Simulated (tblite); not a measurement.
## Geometry relaxation of C₄H₇FO₃S (part 1 of 2)

System: C₄H₇FO₃S.
Method: GFN2-xTB geometry optimisation, gas phase (tblite 0.8.0).

It belongs to a series of runs on one base structure; here: constitutional isomer.

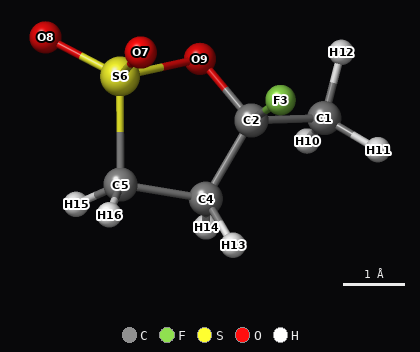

Figure 1. The structure as given in the input (ball-and-stick view, seen at a tilt; atoms are numbered from 1 in the order of the input). Bond lengths as drawn: C–C 1.49 to 1.52 Å, C–F 1.38 Å, C–H 1.09 to 1.14 Å, C–O 1.39 Å, C–S 1.78 Å and O–S 1.47 to 1.70 Å.

### Input
```
{"job": {"kind": "relax", "xc": "GFN2-xTB", "basis": "xTB"}, "charge": 0, "multiplicity": 1}
C      2.039600     0.679900     0.009000
C      0.546000     0.460600     0.221500
F      0.203500     1.188700     1.340500
C      0.153400    -0.971900     0.289500
C     -1.325500    -1.092900    -0.023000
S     -1.672400     0.567400    -0.559200
O     -2.226000     1.339500     0.604800
O     -2.497500     0.657800    -1.777400
O     -0.069000     1.031100    -0.885000
H      2.412700     0.028000    -0.802800
H      2.633700     0.563500     0.916400
H      2.142800     1.747800    -0.304000
H      0.250900    -1.382100     1.347500
H      0.779100    -1.612100    -0.356800
H     -1.446300    -1.792700    -0.885000
H     -1.932700    -1.403600     0.852400
```

The first line tells a small driver script what to run in tblite; the rest is the geometry in Å.

Command:
```bash
OMP_NUM_THREADS=1 python <driver script> task.json out
```

### Output
```
step      E/eV     max force
  0    -879.17851    4.982
  1    -879.69950    1.543
  2    -879.77336    0.946
  3    -879.83130    0.704
  4    -879.85932    0.798
  5    -879.88021    0.428
  6    -879.89405    0.326
  7    -879.90736    0.343
  8    -879.91714    0.298
  9    -879.92375    0.276
 10    -879.92925    0.203
 11    -879.93424    0.226
 12    -879.93842    0.224
 13    -879.94185    0.134
 14    -879.94514    0.164
 15    -879.94826    0.160
 16    -879.95077    0.146
 17    -879.95287    0.138
 18    -879.95488    0.160
 19    -879.95694    0.135
 20    -879.95909    0.118
 21    -879.96141    0.114
 22    -879.96410    0.118
 23    -879.96706    0.136
 24    -879.96964    0.131
 25    -879.97154    0.119
 26    -879.97280    0.076
 27    -879.97372    0.076
 28    -879.97479    0.095
 29    -879.97600    0.097
 30    -879.97710    0.075
 31    -879.97801    0.066
 32    -879.97874    0.075
 33    -879.97939    0.081
 34    -879.98005    0.064
 35    -879.98085    0.085
 36    -879.98184    0.093
 37    -879.98349    0.109
 38    -879.98507    0.118
 39    -879.98704    0.122
 40    -879.98924    0.125
 41    -879.99168    0.138
 42    -879.99388    0.127
 43    -879.99540    0.166
 44    -879.99638    0.159
 45    -879.99774    0.083
 46    -879.99898    0.066
 47    -880.00027    0.078
 48    -880.00194    0.118
 49    -880.00383    0.117
 50    -880.00650    0.133
 51    -880.00917    0.124
 52    -880.01168    0.097
 53    -880.01175    0.232
 54    -880.01490    0.094
 55    -880.01593    0.077
 56    -880.01737    0.076
 57    -880.01792    0.075
 58    -880.01896    0.061
 59    -880.01971    0.078
 60    -880.02047    0.077
 61    -880.02145    0.070
 62    -880.02242    0.068
 63    -880.02313    0.060
 64    -880.02378    0.060
 65    -880.02464    0.097
 66    -880.02589    0.085
 67    -880.02742    0.092
 68    -880.02845    0.109
 69    -880.02936    0.116
 70    -880.03074    0.125
 71    -880.03200    0.083
 72    -880.03329    0.099
 73    -880.03443    0.078
 74    -880.03567    0.089
 75    -880.03683    0.142
 76    -880.03785    0.136
 77    -880.03954    0.092
 78    -880.04173    0.121
 79    -880.04342    0.107
 80    -880.04539    0.100
 81    -880.04716    0.109
 82    -880.04890    0.104
 83    -880.04974    0.083
 84    -880.05027    0.045
 85    -880.05062    0.039
 86    -880.05092    0.046
 87    -880.05121    0.037
 88    -880.05146    0.034
 89    -880.05161    0.026
 90    -880.05169    0.028
 91    -880.05175    0.019
 92    -880.05180    0.015
 93    -880.05185    0.010
 94    -880.05187    0.011
 95    -880.05191    0.013
 96    -880.05195    0.017
 97    -880.05199    0.019
 98    -880.05203    0.020
 99    -880.05207    0.022
100    -880.05213    0.023
101    -880.05223    0.025
102    -880.05237    0.023
103    -880.05251    0.020
104    -880.05260    0.019
105    -880.05265    0.016
106    -880.05268    0.013
107    -880.05271    0.013
108    -880.05274    0.013
109    -880.05277    0.011
110    -880.05279    0.010
```

### Trajectory as extended XYZ (Å, eV, eV/Å), 14 of the 111 frames kept, from step=0 to step=110
```
16
Properties=species:S:1:pos:R:3:forces:R:3 step=0 energy=-879.17851
C     2.0396    0.6799    0.0090    0.7100   0.7250  -0.5440
C     0.5460    0.4606    0.2215    1.7540   1.3040  -0.7990
F     0.2035    1.1887    1.3405   -0.0310  -0.4520   0.1640
C     0.1534   -0.9719    0.2895   -0.2700  -2.2120   2.2900
C    -1.3255   -1.0929   -0.0230    0.1810  -1.4870  -0.7080
S    -1.6724    0.5674   -0.5592   -3.5160   3.5230   0.2240
O    -2.2260    1.3395    0.6048    1.4560  -1.9190  -2.9400
O    -2.4975    0.6578   -1.7774    1.8000  -0.3960   1.9480
O    -0.0690    1.0311   -0.8850   -1.8400  -0.6560   0.7330
H     2.4127    0.0280   -0.8028   -0.1770   0.4230   0.5260
H     2.6337    0.5635    0.9164   -0.2620  -0.2450  -0.0970
H     2.1428    1.7478   -0.3040    0.0490  -0.8230   0.1290
H     0.2509   -1.3821    1.3475    0.4890   0.6070  -0.9860
H     0.7791   -1.6121   -0.3568   -0.2240   0.5120   0.1600
H    -1.4463   -1.7927   -0.8850   -0.3720   0.6270   0.6680
H    -1.9327   -1.4036    0.8524    0.2540   0.4700  -0.7690
16
Properties=species:S:1:pos:R:3:forces:R:3 step=8 energy=-879.91714
C     2.0538    0.7098   -0.0284    0.1720  -0.0090  -0.0200
C     0.5696    0.4708    0.2004    0.1180  -0.0270  -0.0580
F     0.2456    1.1168    1.3848   -0.0070  -0.0370   0.0110
C     0.1611   -1.0160    0.3517   -0.0730  -0.0100  -0.0820
C    -1.3085   -1.1144   -0.0362   -0.0350   0.0670   0.0740
S    -1.7479    0.5902   -0.5460    0.2930  -0.0500  -0.0220
O    -2.2664    1.3298    0.5499   -0.1740  -0.0540  -0.0890
O    -2.4312    0.6380   -1.7908   -0.0310  -0.0500  -0.0380
O    -0.1779    1.0137   -0.8218   -0.1570   0.1670   0.1590
H     2.4428    0.0555   -0.8027   -0.0680   0.0430  -0.0320
H     2.5855    0.5263    0.9030   -0.0160  -0.0120  -0.0250
H     2.2025    1.7479   -0.3248   -0.0360  -0.1120   0.0410
H     0.3510   -1.3423    1.3771   -0.0340   0.0680  -0.1070
H     0.7810   -1.5985   -0.3309   -0.0090  -0.0360   0.0550
H    -1.5078   -1.7585   -0.8888    0.0690   0.0870   0.0750
H    -1.9607   -1.3602    0.7920   -0.0130  -0.0330   0.0560
16
Properties=species:S:1:pos:R:3:forces:R:3 step=17 energy=-879.95287
C     2.0658    0.6995   -0.0433   -0.0210   0.0160  -0.0130
C     0.5799    0.4804    0.2027    0.0050  -0.0350   0.0830
F     0.2863    1.0727    1.4289   -0.0030   0.0390   0.0140
C     0.1654   -1.0060    0.3397   -0.0390   0.0050   0.0050
C    -1.3048   -1.0941   -0.0192   -0.0430  -0.0090   0.0000
S    -1.7598    0.5932   -0.5491    0.0980  -0.0460  -0.0080
O    -2.3873    1.3103    0.5064    0.0120  -0.0320  -0.1340
O    -2.3753    0.5853   -1.8317   -0.0030   0.0580   0.0260
O    -0.2005    1.0883   -0.7535   -0.0040  -0.0400   0.0770
H     2.4306    0.0608   -0.8406   -0.0510   0.0150  -0.0240
H     2.6011    0.4873    0.8799   -0.0010  -0.0280  -0.0570
H     2.2196    1.7393   -0.3144    0.0320   0.0270   0.0010
H     0.3567   -1.3065    1.3704    0.0130  -0.0340  -0.0260
H     0.7682   -1.6231   -0.3271    0.0330   0.0840   0.0120
H    -1.5046   -1.7297   -0.8737   -0.0180  -0.0220   0.0010
H    -1.9488   -1.3487    0.8131   -0.0100   0.0030   0.0440
16
Properties=species:S:1:pos:R:3:forces:R:3 step=25 energy=-879.97154
C     2.0598    0.6948   -0.0576   -0.0310   0.0090  -0.0120
C     0.5801    0.4978    0.2585    0.0060  -0.0390   0.0050
F     0.3353    1.0617    1.5060   -0.0090   0.0240   0.0020
C     0.1636   -0.9919    0.3544   -0.0130  -0.0260  -0.0120
C    -1.3076   -1.0911    0.0027   -0.0170   0.0550  -0.0250
S    -1.7632    0.5816   -0.5789    0.1130   0.0150   0.0330
O    -2.4972    1.2869    0.4117   -0.0220   0.0170   0.0520
O    -2.2769    0.5633   -1.9057    0.0440  -0.0360   0.0010
O    -0.2156    1.1360   -0.6613   -0.0040  -0.0280  -0.0300
H     2.3415    0.0891   -0.9140   -0.0170   0.0370   0.0180
H     2.6502    0.4122    0.8118   -0.0430  -0.0180  -0.0510
H     2.2424    1.7406   -0.2908   -0.0380  -0.0070   0.0490
H     0.3616   -1.3383    1.3691    0.0330   0.0160  -0.0110
H     0.7807   -1.5649   -0.3366   -0.0250  -0.0260  -0.0250
H    -1.5240   -1.7447   -0.8344    0.0430  -0.0540   0.0390
H    -1.9383   -1.3242    0.8537   -0.0200   0.0600  -0.0320
16
Properties=species:S:1:pos:R:3:forces:R:3 step=34 energy=-879.98005
C     2.0485    0.6941   -0.0674   -0.0230   0.0070   0.0140
C     0.5807    0.5017    0.2871   -0.0190  -0.0500   0.0000
F     0.3586    1.0477    1.5472    0.0160  -0.0080  -0.0180
C     0.1662   -0.9886    0.3618   -0.0270  -0.0290  -0.0110
C    -1.3068   -1.0837    0.0224   -0.0190   0.0400  -0.0040
S    -1.7506    0.5757   -0.5968    0.0140   0.0160  -0.0100
O    -2.5511    1.2693    0.3513    0.0000   0.0020  -0.0010
O    -2.1893    0.5378   -1.9496   -0.0210  -0.0100  -0.0180
O    -0.2205    1.1638   -0.6094    0.0130  -0.0350  -0.0300
H     2.2758    0.1404   -0.9734    0.0170   0.0580   0.0050
H     2.6665    0.3393    0.7531   -0.0020   0.0080  -0.0130
H     2.2317    1.7508   -0.2379    0.0360   0.0050   0.0390
H     0.3884   -1.3542    1.3653   -0.0080   0.0070  -0.0240
H     0.7650   -1.5486   -0.3561    0.0110   0.0000   0.0100
H    -1.5192   -1.7757   -0.7853   -0.0330   0.0060   0.0540
H    -1.9515   -1.2609    0.8762    0.0450  -0.0180   0.0060
16
Properties=species:S:1:pos:R:3:forces:R:3 step=42 energy=-879.99388
C     2.0535    0.7133   -0.0611   -0.0550  -0.0030   0.0330
C     0.5881    0.4808    0.2788   -0.0590   0.0110  -0.0250
F     0.3495    1.0087    1.5448   -0.0140   0.0640  -0.0260
C     0.1669   -1.0041    0.3466    0.0150  -0.0410  -0.0130
C    -1.3184   -1.0717    0.0567    0.0020  -0.0470   0.0310
S    -1.7419    0.5636   -0.6368    0.0980  -0.0340   0.0730
O    -2.5601    1.2798    0.2783   -0.0250   0.0550  -0.0030
O    -2.1491    0.5023   -1.9986    0.0050  -0.0560   0.0030
O    -0.2069    1.1403   -0.6248   -0.0460   0.0930  -0.0400
H     2.2574    0.3065   -1.0486    0.0390   0.0280   0.0980
H     2.6791    0.2444    0.6941    0.0110  -0.0160  -0.0640
H     2.2357    1.7862   -0.0693    0.0200  -0.0690  -0.0030
H     0.4098   -1.3737    1.3427    0.0050  -0.0390   0.0080
H     0.7382   -1.5729   -0.3844    0.0370   0.0230  -0.0710
H    -1.5854   -1.8202   -0.6795   -0.0130   0.0150  -0.0230
H    -1.9237   -1.1745    0.9499   -0.0190   0.0170   0.0220
16
Properties=species:S:1:pos:R:3:forces:R:3 step=51 energy=-880.00917
C     2.0535    0.7222   -0.0402   -0.0190   0.0160  -0.0120
C     0.5831    0.4780    0.2755   -0.0340   0.0060  -0.0140
F     0.3140    1.0012    1.5376    0.0510  -0.0400   0.0440
C     0.1721   -1.0115    0.3194    0.0120   0.0080   0.0080
C    -1.3293   -1.0550    0.1183    0.0410  -0.0270   0.0290
S    -1.7348    0.5403   -0.6695    0.0740  -0.0290   0.0860
O    -2.5924    1.3079    0.1650   -0.0490   0.0100  -0.0650
O    -2.0838    0.3764   -2.0398   -0.0150   0.0330   0.0130
O    -0.2108    1.1455   -0.6248    0.0310  -0.0060  -0.1200
H     2.2450    0.4979   -1.0859   -0.0650  -0.0230   0.0320
H     2.6882    0.1038    0.5903   -0.0650   0.0660   0.0360
H     2.2629    1.7756    0.1322    0.0550  -0.0590   0.0280
H     0.4683   -1.4246    1.2853    0.0090   0.0160  -0.0320
H     0.7096   -1.5436   -0.4668   -0.0850   0.0400  -0.0380
H    -1.6673   -1.8313   -0.5585    0.0240  -0.0100   0.0330
H    -1.8859   -1.0737    1.0506    0.0350  -0.0010  -0.0280
```

Time and hardware: the GFN2-xTB geometry optimisation behind this (16 atoms in its input) took 0.76 s (wall time) on one thread of Arm Neoverse V1, with a peak memory of 0.18 GiB. The host was shared with other jobs.
